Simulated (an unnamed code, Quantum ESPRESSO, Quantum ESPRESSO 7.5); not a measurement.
# Mg(0001), 3 layers, 2×2 cell, C on a top site: simulated STM images

Aim: filled- and empty-state images of Mg(0001), 3 layers, 2×2 cell, C on a top site in the Tersoff-Hamann picture.

Calculated with Quantum ESPRESSO 7.5; plane-wave DFT, PBE, GBRV ultrasoft pseudopotentials (geometry and cross-check by the unnamed code with PAW datasets; geometry under PBE).

### 1. The starting structure

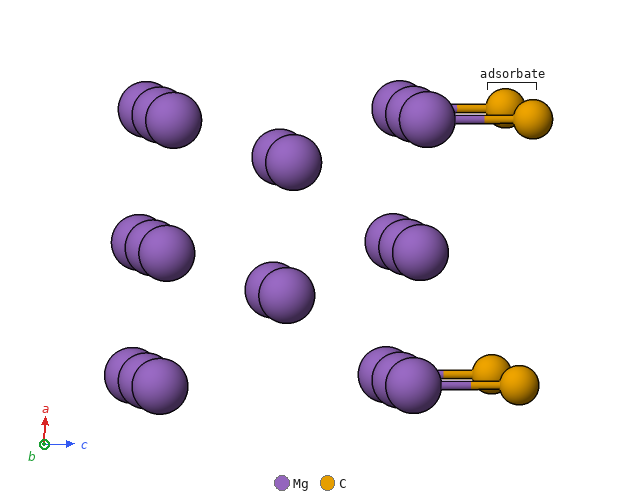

The cell as given, from the side, with the c axis across the page (magnesium purple, carbon orange). Some periodic images of atoms are drawn too.

The cell holds 13 atoms: 12 Mg and 1 C. Cell: a = 6.420 Å, b = 6.420 Å, c = 22.213 Å, α = 90.0°, β = 90.0°, γ = 60.0°. It derives from Mg. Vacuum lies along c.

### 2. Geometry from the unnamed code

The geometry comes first, from a plane-wave PAW code, so that the later runs on this slab share one structure.

The input, input.yaml:

```yaml
crystal:
  lattice:
    - [6.42, 0.0, 0.0]
    - [3.21, 5.5598830923, 0.0]
    - [0.0, 0.0, 22.21304]
  atoms:
    - { symbol: Mg, position: [0.0, 0.0, 0.3376395126] }
    - { symbol: Mg, position: [0.0, 0.5, 0.3376395126] }
    - { symbol: Mg, position: [0.5, 0.0, 0.3376395126] }
    - { symbol: Mg, position: [0.5, 0.5, 0.3376395126] }
    - { symbol: Mg, position: [0.3333333334, 0.3333333334, 0.4549813983] }
    - { symbol: Mg, position: [0.3333333334, 0.8333333333, 0.4549813983] }
    - { symbol: Mg, position: [0.8333333334, 0.3333333334, 0.4549813983] }
    - { symbol: Mg, position: [0.8333333334, 0.8333333333, 0.4549813983] }
    - { symbol: Mg, position: [0.0, 0.0, 0.572323284] }
    - { symbol: Mg, position: [0.0, 0.5, 0.572323284] }
    - { symbol: Mg, position: [0.5, 0.0, 0.572323284] }
    - { symbol: Mg, position: [0.5, 0.5, 0.572323284] }
    - { symbol: C, position: [0.0, 0.0, 0.6700136496] }
kpoints:
  mp_grid: { grid: [6, 6, 1] }
hamiltonian:
  xc: pbe
scf:
  occupations: { method: fermi_dirac, width: 0.05 }
  convergence: { dr2_threshold: 1.0e-08 }
relax:
  f_tol: 0.02
  constraints: [{ sites: [0, 1, 2, 3] }]
output:
  write_potential: true
  write_density: true
  volumetric_format: npy
```

Started as:

```sh
dft run input.yaml --threads 4 --pin off --max-ram 8192MiB --backend cpu --events-out ev --progress --plain --runs-dir out
```

Numbers of over 12 decimals in the logs are rounded to 6 here.

The program printed:

```text
Engine: dft, aarch64-unknown-linux-gnu
Pseudopotentials: kind: paw
Pseudopotential: Mg, paw, valence charge 10, recommended cutoff 420 eV (normal), Mg.paw
Pseudopotential: C, paw, valence charge 4, recommended cutoff 420 eV (normal), C.paw
Functional definition: PBE
  parameter kappa = 0.804
  parameter beta = 0.066725
  exchange = pbe_x(kappa = kappa, mu = beta*pi^2/3)
  correlation = pbe_c(beta = beta)
Crystal: 13 atoms, lattice volume = 792.882 Å³
Basis set: ecut = 420 eV, 15567 PW (Γ), exchange–correlation on 90×90×300 points (8 copies of the dense FFT grid, shifted against one another)
Bands: 75, of which v1, the nominal top of the filled ones, is band 62 counted from 1 (61 counted from 0)
Symmetry: 6 space group operations
Space group: P3m1 (ITA 156), of the structure as read, at distance tolerance 9.3e-5 Å
k-points: 7 of 36 (time reversal used)
Non-local potential: Mg, projectors of the file, l = 0: 3, l = 1: 2, l = 2: 1
Non-local potential: C, projectors of the file, l = 0: 2, l = 1: 2, l = 2: 1
PAW form: soft (Blöchl's): semilocal exchange-correlation on the pseudo side does not see the compensation charge
PAW one-centre angular grid: Mg, 110 points (default); XC on 64 Gauss nodes
PAW one-centre angular grid: C, 110 points (default); XC on 64 Gauss nodes
Initial density: superposition of atomic densities (neutral atoms: chi_scale 0, normalization atom), corrected by the library's trained network
Initial wavefunctions: pseudopotential atomic-orbital guess
Functional: x = pbe(κ = 0.804, μ = 0.219515), c = pbe(β = 0.066725)
SCF iter   1: F=—  HF=-23327.978201 eV  |F-HF|=—  |Δ(HF+E_count)|=         —  Δρ=3.52e-3  dr2=1.82e0  ethr=1.77e-3  ⟨swp⟩=13.4  Hψ=2840  notcnv=0  defer=7
preconditioner: auto → LDOS  [metal: Δε(μ)=0.036 eV  Ē_g=4.495 eV  σ=0.050 eV  W_gap=0.18  n_scr=98 (ndim 8)  ℏωp=7.0 eV  f_vac=0.545  D(μ)=10.15/eV (n_scr^D=52)  β→1.0]
SCF iter   2: F=—  HF=-23327.910969 eV  |F-HF|=—  |Δ(HF+E_count)|=   6.72e-2  Δρ=1.12e-3  dr2=3.11e-2  ethr=1.47e-3  ⟨swp⟩=1.1  Hψ=615  notcnv=0  defer=17
SCF iter   3: F=—  HF=-23327.909217 eV  |F-HF|=—  |Δ(HF+E_count)|=   1.75e-3  Δρ=3.77e-4  dr2=4.16e-3  ethr=2.51e-5  ⟨swp⟩=2.1  Hψ=672  notcnv=0  defer=22
SCF iter   4: F=—  HF=-23327.909089 eV  |F-HF|=—  |Δ(HF+E_count)|=   1.29e-4  Δρ=1.36e-4  dr2=3.49e-4  ethr=3.36e-6  ⟨swp⟩=2.0  Hψ=603  notcnv=0  defer=22
SCF iter   5: F=—  HF=-23327.909070 eV  |F-HF|=—  |Δ(HF+E_count)|=   1.81e-5  Δρ=4.46e-5  dr2=4.03e-5  ethr=2.82e-7  ⟨swp⟩=2.0  Hψ=607  notcnv=0  defer=22
SCF iter   6: F=—  HF=-23327.909078 eV  |F-HF|=—  |Δ(HF+E_count)|=   7.06e-6  Δρ=1.60e-5  dr2=3.97e-6  ethr=3.25e-8  ⟨swp⟩=2.0  Hψ=608  notcnv=0  defer=22
SCF iter   7: F=—  HF=-23327.909017 eV  |F-HF|=—  |Δ(HF+E_count)|=   6.09e-5  Δρ=7.86e-6  dr2=1.05e-6  ethr=3.20e-9  ⟨swp⟩=2.0  Hψ=628  notcnv=0  defer=22
SCF iter   8: F=—  HF=-23327.909017 eV  |F-HF|=—  |Δ(HF+E_count)|=   6.10e-7  Δρ=2.40e-6  dr2=7.96e-8  ethr=8.45e-10  ⟨swp⟩=2.0  Hψ=605  notcnv=0  defer=22
SCF iter   9: F=-23327.909017 eV  HF=-23327.909017 eV  |F-HF|=9.44e-9  |Δ(HF+E_count)|=   1.28e-7  Δρ=7.37e-7  dr2=7.96e-9  ethr=8.06e-12  ⟨swp⟩=10.3  Hψ=3135  notcnv=0
SCF 1 converged in 9 iterations: F = -23327.909017 eV  dr2 = 7.96e-9
  greatest PAW one-centre occupation: 1.000 electrons in one spin orbital (limit 2), on the Mg atom at site 8 (counted from 0), in its partial waves of l = 0
relax step   1: F+E_penalty+E_count = -23327.90901735 eV  Δ(F+E_penalty+E_count) = +0.000e0 eV  max|allowed force component| = 9.577e-1 eV/Å  Δτ_max = 0.0000 Å  (9 SCF iters, accepted)
Initial density: handed on by an earlier stage of this run
Initial wavefunctions: those handed on with the density
iter 1 solved again at ethr=1.01e-3 eV; its pass at ethr=3.10e-3 eV (dr2=1.25e0 eV) is discarded
SCF iter   1: F=—  HF=-23328.168417 eV  |F-HF|=—  |Δ(HF+E_count)|=         —  Δρ=6.36e-3  dr2=1.22e0  ethr=1.01e-3  ⟨swp⟩=1.0  Hψ=1786  notcnv=0  defer=19
preconditioner: auto → LDOS  [metal: Δε(μ)=0.014 eV  Ē_g=4.506 eV  σ=0.050 eV  W_gap=0.07  n_scr=98 (ndim 8)  ℏωp=7.0 eV  f_vac=0.550  D(μ)=9.97/eV (n_scr^D=52)  β→1.0]
SCF iter   2: F=—  HF=-23328.138278 eV  |F-HF|=—  |Δ(HF+E_count)|=   3.01e-2  Δρ=1.87e-3  dr2=1.09e-1  ethr=9.87e-4  ⟨swp⟩=1.7  Hψ=517  notcnv=0  defer=19
SCF iter   3: F=—  HF=-23328.132938 eV  |F-HF|=—  |Δ(HF+E_count)|=   5.34e-3  Δρ=5.58e-4  dr2=2.24e-3  ethr=8.78e-5  ⟨swp⟩=2.0  Hψ=670  notcnv=0  defer=21
SCF iter   4: F=—  HF=-23328.132854 eV  |F-HF|=—  |Δ(HF+E_count)|=   8.42e-5  Δρ=1.94e-4  dr2=7.67e-4  ethr=1.81e-6  ⟨swp⟩=2.0  Hψ=604  notcnv=0  defer=21
SCF iter   5: F=—  HF=-23328.132824 eV  |F-HF|=—  |Δ(HF+E_count)|=   2.93e-5  Δρ=5.67e-5  dr2=1.13e-4  ethr=6.18e-7  ⟨swp⟩=2.0  Hψ=607  notcnv=0  defer=21
SCF iter   6: F=—  HF=-23328.132829 eV  |F-HF|=—  |Δ(HF+E_count)|=   4.73e-6  Δρ=1.65e-5  dr2=2.90e-6  ethr=9.14e-8  ⟨swp⟩=2.0  Hψ=604  notcnv=0  defer=21
SCF iter   7: F=—  HF=-23328.132648 eV  |F-HF|=—  |Δ(HF+E_count)|=   1.81e-4  Δρ=5.21e-6  dr2=4.26e-7  ethr=2.34e-9  ⟨swp⟩=3.0  Hψ=948  notcnv=0  defer=22
SCF iter   8: F=—  HF=-23328.132649 eV  |F-HF|=—  |Δ(HF+E_count)|=   3.21e-7  Δρ=1.56e-6  dr2=1.82e-8  ethr=3.43e-10  ⟨swp⟩=2.0  Hψ=607  notcnv=0  defer=22
SCF iter   9: F=-23328.132649 eV  HF=-23328.132649 eV  |F-HF|=4.33e-9  |Δ(HF+E_count)|=   4.95e-8  Δρ=6.69e-7  dr2=8.78e-9  ethr=8.06e-12  ⟨swp⟩=9.0  Hψ=2745  notcnv=0
SCF 2 converged in 9 iterations: F = -23328.132649 eV  dr2 = 8.78e-9
relax step   2: F+E_penalty+E_count = -23328.13264873 eV  Δ(F+E_penalty+E_count) = -2.236e-1 eV  max|allowed force component| = 5.665e-1 eV/Å  Δτ_max = 0.1948 Å  (9 SCF iters, accepted)
iter 1 solved again at ethr=7.17e-4 eV; its pass at ethr=3.10e-3 eV (dr2=8.89e-1 eV) is discarded
SCF iter   1: F=—  HF=-23328.365529 eV  |F-HF|=—  |Δ(HF+E_count)|=         —  Δρ=5.91e-3  dr2=8.65e-1  ethr=7.17e-4  ⟨swp⟩=1.0  Hψ=1897  notcnv=0  defer=15
preconditioner: auto → LDOS  [metal: Δε(μ)=0.040 eV  Ē_g=4.535 eV  σ=0.050 eV  W_gap=0.20  n_scr=98 (ndim 8)  ℏωp=7.0 eV  f_vac=0.549  D(μ)=9.36/eV (n_scr^D=52)  β→1.0]
SCF iter   2: F=—  HF=-23328.345507 eV  |F-HF|=—  |Δ(HF+E_count)|=   2.00e-2  Δρ=2.83e-3  dr2=3.08e-1  ethr=6.98e-4  ⟨swp⟩=2.0  Hψ=584  notcnv=0  defer=15
SCF iter   3: F=—  HF=-23328.334914 eV  |F-HF|=—  |Δ(HF+E_count)|=   1.06e-2  Δρ=5.12e-4  dr2=3.83e-3  ethr=2.48e-4  ⟨swp⟩=1.7  Hψ=548  notcnv=0  defer=19
SCF iter   4: F=—  HF=-23328.334527 eV  |F-HF|=—  |Δ(HF+E_count)|=   3.87e-4  Δρ=1.78e-4  dr2=4.74e-4  ethr=3.09e-6  ⟨swp⟩=2.0  Hψ=624  notcnv=0  defer=19
SCF iter   5: F=—  HF=-23328.334575 eV  |F-HF|=—  |Δ(HF+E_count)|=   4.78e-5  Δρ=6.76e-5  dr2=1.34e-4  ethr=3.82e-7  ⟨swp⟩=2.0  Hψ=612  notcnv=0  defer=19
SCF iter   6: F=—  HF=-23328.334581 eV  |F-HF|=—  |Δ(HF+E_count)|=   6.02e-6  Δρ=2.01e-5  dr2=5.69e-6  ethr=1.08e-7  ⟨swp⟩=2.0  Hψ=604  notcnv=0  defer=19
SCF iter   7: F=—  HF=-23328.334578 eV  |F-HF|=—  |Δ(HF+E_count)|=   3.00e-6  Δρ=9.68e-6  dr2=9.69e-7  ethr=4.59e-9  ⟨swp⟩=2.1  Hψ=633  notcnv=0  defer=19
SCF iter   8: F=—  HF=-23328.334579 eV  |F-HF|=—  |Δ(HF+E_count)|=   7.39e-7  Δρ=2.20e-6  dr2=7.71e-8  ethr=7.82e-10  ⟨swp⟩=2.0  Hψ=611  notcnv=0  defer=19
SCF iter   9: F=—  HF=-23328.334579 eV  |F-HF|=—  |Δ(HF+E_count)|=   1.48e-7  Δρ=9.62e-7  dr2=1.50e-8  ethr=8.06e-12  ⟨swp⟩=9.9  Hψ=2961  notcnv=0
SCF iter  10: F=-23328.334579 eV  HF=-23328.334579 eV  |F-HF|=7.13e-10  |Δ(HF+E_count)|=   1.27e-8  Δρ=3.48e-7  dr2=2.35e-9  ethr=8.06e-12  ⟨swp⟩=8.9  Hψ=2598  notcnv=0
SCF 3 converged in 10 iterations: F = -23328.334579 eV  dr2 = 2.35e-9
relax step   3: F+E_penalty+E_count = -23328.33457909 eV  Δ(F+E_penalty+E_count) = -2.019e-1 eV  max|allowed force component| = 2.200e-1 eV/Å  Δτ_max = 0.1978 Å  (10 SCF iters, accepted)
[...]
relax step   4: F+E_penalty+E_count = -23328.43381167 eV  Δ(F+E_penalty+E_count) = -9.923e-2 eV  max|allowed force component| = 2.649e-1 eV/Å  Δτ_max = 0.1919 Å  (9 SCF iters, accepted)
[...]
relax step   5: F+E_penalty+E_count = -23328.49405834 eV  Δ(F+E_penalty+E_count) = -6.025e-2 eV  max|allowed force component| = 1.186e-1 eV/Å  Δτ_max = 0.2000 Å  (8 SCF iters, accepted)
[...]
relax step   6: F+E_penalty+E_count = -23328.50074431 eV  Δ(F+E_penalty+E_count) = -6.686e-3 eV  max|allowed force component| = 9.001e-2 eV/Å  Δτ_max = 0.2000 Å  (8 SCF iters, accepted)
SCF iter   1: F=—  HF=-23328.508942 eV  |F-HF|=—  |Δ(HF+E_count)|=         —  Δρ=9.57e-4  dr2=7.93e-3  ethr=6.08e-5  ⟨swp⟩=6.3  Hψ=1366  notcnv=0  defer=16
preconditioner: auto → LDOS  [metal: Δε(μ)=0.052 eV  Ē_g=4.449 eV  σ=0.050 eV  W_gap=0.26  n_scr=98 (ndim 8)  ℏωp=7.0 eV  f_vac=0.531  D(μ)=6.26/eV (n_scr^D=26)  β→1.0]
SCF iter   2: F=—  HF=-23328.508202 eV  |F-HF|=—  |Δ(HF+E_count)|=   7.40e-4  Δρ=2.46e-4  dr2=2.14e-3  ethr=6.40e-6  ⟨swp⟩=2.0  Hψ=717  notcnv=0  defer=18
SCF iter   3: F=—  HF=-23328.508151 eV  |F-HF|=—  |Δ(HF+E_count)|=   5.14e-5  Δρ=6.59e-5  dr2=6.86e-5  ethr=1.72e-6  ⟨swp⟩=1.9  Hψ=536  notcnv=0  defer=18
SCF iter   4: F=—  HF=-23328.508077 eV  |F-HF|=—  |Δ(HF+E_count)|=   7.33e-5  Δρ=1.95e-5  dr2=3.67e-6  ethr=5.53e-8  ⟨swp⟩=2.0  Hψ=618  notcnv=0  defer=18
SCF iter   5: F=—  HF=-23328.508002 eV  |F-HF|=—  |Δ(HF+E_count)|=   7.50e-5  Δρ=4.31e-6  dr2=6.14e-7  ethr=2.96e-9  ⟨swp⟩=2.0  Hψ=606  notcnv=0  defer=18
SCF iter   6: F=—  HF=-23328.508002 eV  |F-HF|=—  |Δ(HF+E_count)|=   8.89e-9  Δρ=1.35e-6  dr2=1.33e-8  ethr=4.95e-10  ⟨swp⟩=2.0  Hψ=796  notcnv=0  defer=18
SCF iter   7: F=-23328.508002 eV  HF=-23328.508002 eV  |F-HF|=4.55e-10  |Δ(HF+E_count)|=   1.93e-8  Δρ=2.41e-7  dr2=5.36e-10  ethr=8.06e-12  ⟨swp⟩=8.4  Hψ=2907  notcnv=0
SCF 7 converged in 7 iterations: F = -23328.508002 eV  dr2 = 5.36e-10
relax step   7: F+E_penalty+E_count = -23328.50800233 eV  Δ(F+E_penalty+E_count) = -7.258e-3 eV  max|allowed force component| = 1.931e-2 eV/Å  Δτ_max = 0.0894 Å  (7 SCF iters, accepted)
NSCF: frozen V_eff on 7 k-points
the band table was solved once a step of the walk had ended and its energy, with any forces and stress, was formed, with the checks that follow a solve (2578 applications of the Hamiltonian). They found nothing against the state; the energy, forces and stress were not computed again (output.eigenvalues in the input reference)
WARN: The output density's exchange-correlation potential varies sharply where the density is thin. Do not read a vacuum level from v_tot or v_xc, or from such a field of the output density. On a cell that repeats whose density bears no net charge and no dipole along the vacuum's axis use v_es (v_loc + v_h of the components); under efield.dipole_correction with no amplitude use v_es + v_field, which holds any externa [...]
SCF converged after 7 iterations
Free energy (F): -23328.508002 eV
Harris-Foulkes:  -23328.508002 eV  (|F-HF|=4.55e-10)
Internal energy: -23328.453097 eV  (E = F + TS)
E sigma→0 (E₀):  -23328.480550 eV
Entropy (-TS):   -0.054905 eV (-4.223 meV/atom)
Fermi energy:    -0.617086 eV
--- Per-component energies (eV) ---
  E_band       = -5068.691560
  E_kinetic    = 962.778688
  E_local      = -74787.879952  (includes V_loc(G=0)·N_el)
  E_nonlocal   = 1177.992299
  E_hartree    = 34206.362206
  E_xc         = -376.780934
  E_vxc        = -482.897013  (∫ρ·V_xc dr)
  E_paw        = -3611.303778  (= ΣΔE_a)
  E_vpaw       = -351.410817  (= ΣTr[D̂ρ^β])
  E_aug_tail   = -0.000038  (compensation charges beyond the density's cutoff)
  E_ewald      = 19100.378412
  E_smearing   = -0.054905  (= −TS)
  E_closure    = 0.000000  (closes the sum)
  Σ components = -23328.508002   (vs F -23328.508002, Δ=0.00e0)
--- Forces (eV/Å), atoms counted from 1 ---
  atom   1  Mg     0.00000000     0.00000000    -0.02926273
  atom   2  Mg     0.08782625    -0.05070651     0.01008002
  atom   3  Mg     0.00000000     0.10141302     0.01008002
  atom   4  Mg    -0.08782625    -0.05070651     0.01008002
  atom   5  Mg    -0.00000000     0.00000000     0.01114162
  atom   6  Mg     0.00404950    -0.00233798    -0.00388663
  atom   7  Mg    -0.00000000     0.00467596    -0.00388663
  atom   8  Mg    -0.00404950    -0.00233798    -0.00388663
  atom   9  Mg     0.00000000    -0.00000000     0.01931081
  atom  10  Mg    -0.00001509     0.00000871    -0.00079614
  atom  11  Mg     0.00000000    -0.00001742    -0.00079614
  atom  12  Mg     0.00001509     0.00000871    -0.00079614
  atom  13  C     -0.00000000     0.00000000    -0.01738048
  max |Σ_I F_I| component: 9.78e-7 eV/Å
--- Band table (eV; the first three rows and the last of 7) ---
  k-point 0: bands = [... 58 lower, -1.6383, -1.6383, -1.6306, -1.0873, -0.8932, -0.4981, -0.4981, -0.1661, ... 9 higher]
  k-point 1: bands = [... 58 lower, -1.4215, -1.1772, -1.1691, -0.9847, -0.8214, -0.4879, -0.2817, 0.0219, ... 9 higher]
  k-point 2: bands = [... 58 lower, -1.8080, -0.9393, -0.8535, -0.7308, -0.5092, 0.0159, 0.1651, 0.4613, ... 9 higher]
  k-point 6: bands = [... 58 lower, -0.8255, -0.6706, -0.6434, -0.5906, -0.2790, -0.2605, -0.0401, 0.0746, ... 9 higher]
--- Relaxed structure (7 steps of the walk, 7 accepted, 0 SCFs on fresh bases) ---
  F+E_penalty+E_count = -23328.50800233 eV   max|allowed force component| = 1.931e-2 eV/Å
  atoms:
    - { symbol: Mg, position: [0, -1.0948945014190132e-17, 0.337640] }
    - { symbol: Mg, position: [0.0, 0.5, 0.337640] }
    - { symbol: Mg, position: [0.5, -2.408767902620997e-18, 0.337640] }
    - { symbol: Mg, position: [0.5, 0.5, 0.337640] }
    - { symbol: Mg, position: [0.333333, 0.333333, 0.479344] }
    - { symbol: Mg, position: [0.344390, 0.827805, 0.455054] }
    - { symbol: Mg, position: [0.827805, 0.344390, 0.455054] }
    - { symbol: Mg, position: [0.827805, 0.827805, 0.455054] }
    - { symbol: Mg, position: [0, -1.0948945014190132e-17, 0.557737] }
    - { symbol: Mg, position: [-0.00184855, 0.500924, 0.608881] }
    - { symbol: Mg, position: [0.500924, -0.00184855, 0.608881] }
    - { symbol: Mg, position: [0.500924, 0.500924, 0.608881] }
    - { symbol: C, position: [0, -1.0948945014190132e-17, 0.650905] }
```

Run time: 44 s. Hardware: 4 threads of Arm Neoverse V2, shared host; peak memory 1.5 GiB; 2.8 min of CPU time.

The steps of the relaxation:

```
step  energy less that of the first step (eV)  largest force component (eV/Å)
   1                                   0.0000                          0.9577
   2                                  -0.2236                          0.5665
   3                                  -0.4256                          0.2200
   4                                  -0.5248                          0.2649
   5                                  -0.5850                          0.1186
   6                                  -0.5917                          0.0900
   7                                  -0.5990                          0.0193
```

Forces are held to the 6 operations that the run works with; a distortion that breaks them can't arise in this run.

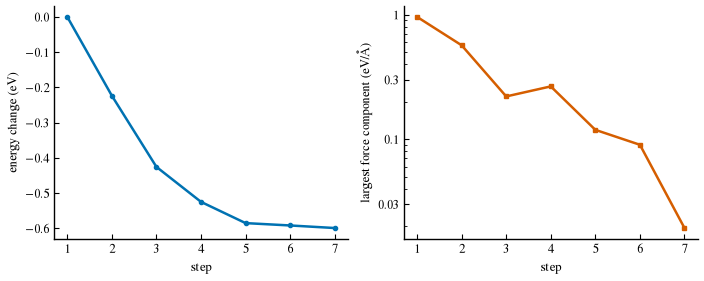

Energy and largest force along the relaxation.

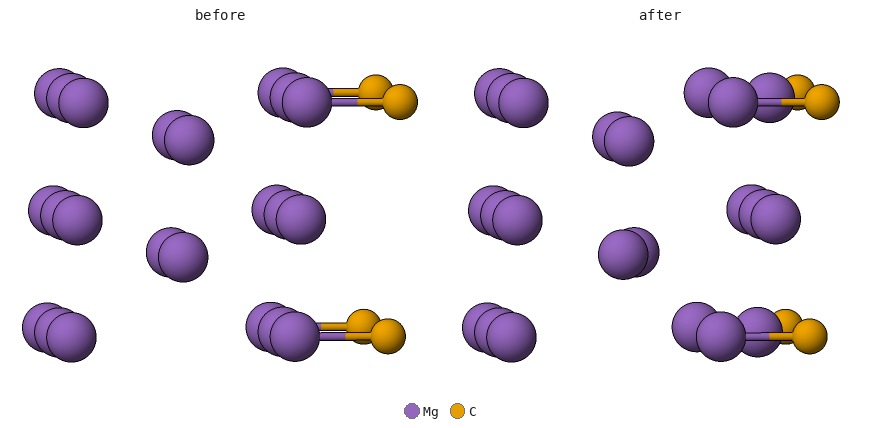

Before and after, at one scale.

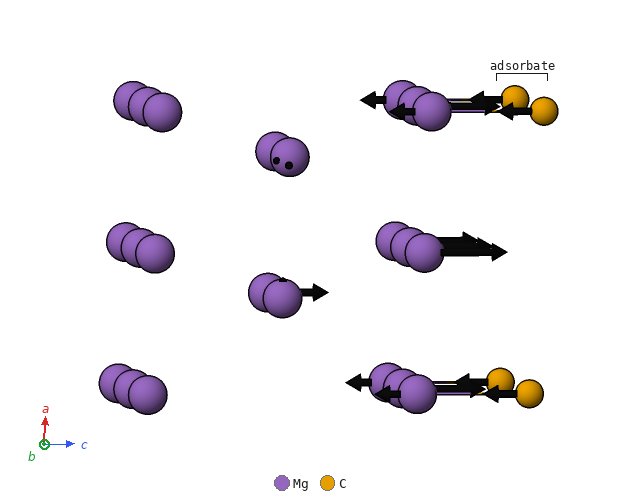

Displacements in the relaxation, exaggerated; the longest in the cell stands for 0.81 Å. Some periodic images of atoms are drawn too.

The atoms that moved most (Å):

```
atom      dx      dy      dz  length
Mg11   0.000  -0.010   0.812   0.812
Mg12   0.009   0.005   0.812   0.812
Mg10  -0.009   0.005   0.812   0.812
 Mg5   0.000   0.000   0.541   0.541
 C13   0.000   0.000  -0.424   0.424
 Mg9   0.000   0.000  -0.324   0.324
 Mg8  -0.053  -0.031   0.002   0.061
 Mg6   0.053  -0.031   0.002   0.061
```

The relaxation lowers the energy by 46 meV an atom. Held were the atoms numbered 1, 2, 3 and 4; the forces quoted are those on the free ones.

This step gave:

```
free energy             : -23328.5080 eV
energy at zero smearing : -23328.4805 eV
smearing term TS        : 0.05491 eV
Fermi energy            : -0.6171 eV
symmetry operations     : 6
```

(Continued in part 2 of 4.)

[Logs are printed without paths, hosts, clocks, repeated set-up lines and the standing remarks that a program may print on its own settings, such as how far it seeks lower states.]

[Hosts, paths, dates, database ids (printed as entryN), source tags and the programs' standing remarks are cut or masked in the printed files.]

[Maps of the electrostatic potential energy from the unnamed code leave out the sawtooth potential of an applied field or a dipole correction, so their vacuum need not be flat; planar profiles and work functions include it.]
